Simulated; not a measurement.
**C12H16OTi (TiCp2Me(OMe)): density, localisation and related maps**

Input file:

```
crystal:
  periodic: [false, false, false]
  atoms:
    - {symbol: Ti, position_ang: [-0.054889, -0.021325, -0.110020]}
    - {symbol: C, position_ang: [-1.845530, 0.236606, 1.473268]}
    - {symbol: C, position_ang: [-0.784813, 1.055106, 1.921947]}
    - {symbol: C, position_ang: [0.302507, 0.210062, 2.275969]}
    - {symbol: C, position_ang: [-0.088399, -1.127047, 2.043396]}
    - {symbol: C, position_ang: [-1.406665, -1.117682, 1.525890]}
    - {symbol: H, position_ang: [-2.823670, 0.579778, 1.138171]}
    - {symbol: H, position_ang: [-0.796013, 2.142063, 1.987950]}
    - {symbol: H, position_ang: [1.280855, 0.542820, 2.623014]}
    - {symbol: H, position_ang: [0.535613, -2.012192, 2.171927]}
    - {symbol: H, position_ang: [-1.988545, -1.997379, 1.253376]}
    - {symbol: C, position_ang: [0.057848, -0.264040, -2.505313]}
    - {symbol: C, position_ang: [-0.717184, 0.895350, -2.258189]}
    - {symbol: C, position_ang: [-1.913161, 0.496574, -1.608421]}
    - {symbol: C, position_ang: [-1.871899, -0.912292, -1.450523]}
    - {symbol: C, position_ang: [-0.649950, -1.381304, -1.998165]}
    - {symbol: H, position_ang: [1.061315, -0.285141, -2.928370]}
    - {symbol: H, position_ang: [-0.448926, 1.915192, -2.527483]}
    - {symbol: H, position_ang: [-2.715051, 1.160519, -1.285430]}
    - {symbol: H, position_ang: [-2.646112, -1.527430, -0.993210]}
    - {symbol: H, position_ang: [-0.296530, -2.412817, -1.991077]}
    - {symbol: C, position_ang: [0.868336, 1.937887, -0.207395]}
    - {symbol: H, position_ang: [1.503534, 1.956384, -1.107743]}
    - {symbol: H, position_ang: [1.517532, 2.064169, 0.674956]}
    - {symbol: H, position_ang: [0.174149, 2.793622, -0.249683]}
    - {symbol: O, position_ang: [1.582404, -0.812259, -0.226673]}
    - {symbol: C, position_ang: [2.775682, -0.991915, 0.446637]}
    - {symbol: H, position_ang: [3.389283, -0.069364, 0.408504]}
    - {symbol: H, position_ang: [3.367310, -1.806419, -0.014769]}
    - {symbol: H, position_ang: [2.630978, -1.247554, 1.517470]}
basis:
  gaussian: {orbitals: def2-TZVP, fitting: {mean_field: def2-universal-jkfit}, initial_orbitals: start.molden}
hamiltonian: {xc: pbe0, dispersion: d4}
scf: {omitted_lower_state_checks: [starts]}
output: {orbitals: {seedname: orbitals}}
```

Command:

```sh
dft run in.yaml --threads 2 --pin off --events-out ev --progress --plain --max-ram 32768MiB --backend cuda --devices 0, --max-vram 18GiB
```

Geometry: r2SCAN-D4/def2-SVP.

Level of theory: RKS PBE0-D4/def2-TZVP.

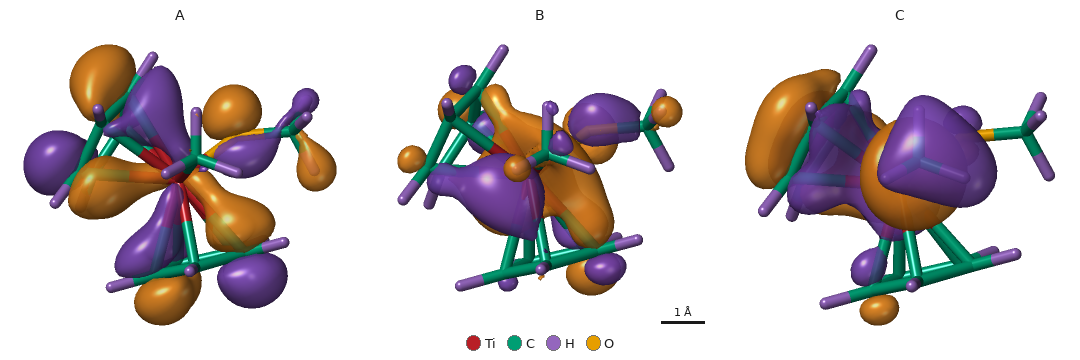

Figure 1. Three frontier orbitals at ±0.08 Å⁻³ᐟ² (orange and purple are the two phases), in no order.

### Which picture is the HOMO−1, the HOMO and the LUMO?

C is the HOMO−1 (−6.80 eV). By Hirshfeld shares it lies mainly on C22 (about 30 %), Ti1 (about 30 %) and C13 (about 5 %). A is the HOMO (−6.19 eV). It lies mainly on C12 (about 15 %), O26 (about 15 %), C14 (about 10 %), C4 (about 10 %), C15 (about 10 %) and Ti1 (about 10 %). B is the LUMO (−1.12 eV). It lies mainly on Ti1 (about 60 %) and O26 (about 10 %).

### What is the HOMO–LUMO gap?

5.07 eV between the orbital energies.

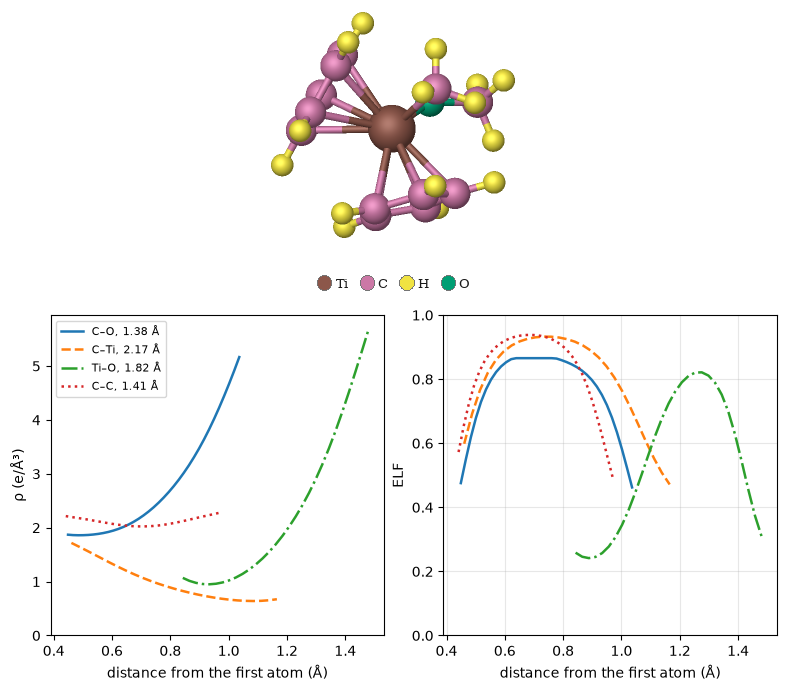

Figure 2. Total electron density and ELF along straight lines between neighbouring atoms. The curves leave out the atomic cores. The structure is drawn too.

### Compare the contacts.

C–O (1.38 Å): ρ at the midpoint is about 2.2 e/Å³, with its minimum of 1.9 e/Å³ about 0.5 Å from C; the ELF peaks at about 0.85 between the atoms: a polar covalent bond.
C–Ti (2.17 Å): the density is about 0.64 e/Å³ at the midpoint; the ELF peaks at about 0.95 in the valence shell of C, 0.7 Å from its nucleus, and is about 0.60 at the midpoint.
Ti–O (1.82 Å): ρ at the midpoint is about 0.96 e/Å³; the ELF peaks at about 0.80 in the valence shell of O, 0.5 Å from its nucleus, and drops to about 0.25 between the two atoms.
C–C (1.41 Å): the density is about 2 e/Å³ at the midpoint; the ELF peaks at about 0.95 between the atoms; localised, covalent bonding.

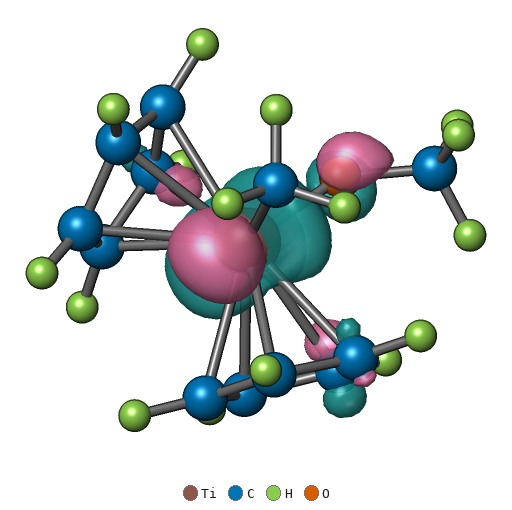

Figure 3. The LUMO at ±0.15 Å⁻³ᐟ² (teal and pink are the two phases), seen across its widest extent.

### Describe this orbital and give its energy.

By Hirshfeld shares it lies mainly on Ti1 (about 60 %) and O26 (about 10 %). Its energy is −1.12 eV.

The PBE0-D4/def2-TZVP single point behind this (30 atoms in its input) needed 6 s (wall time) on one NVIDIA H100 GPU, with 2 threads of AMD EPYC 7R13. The host and GPU were shared with other jobs. The program was a development build.
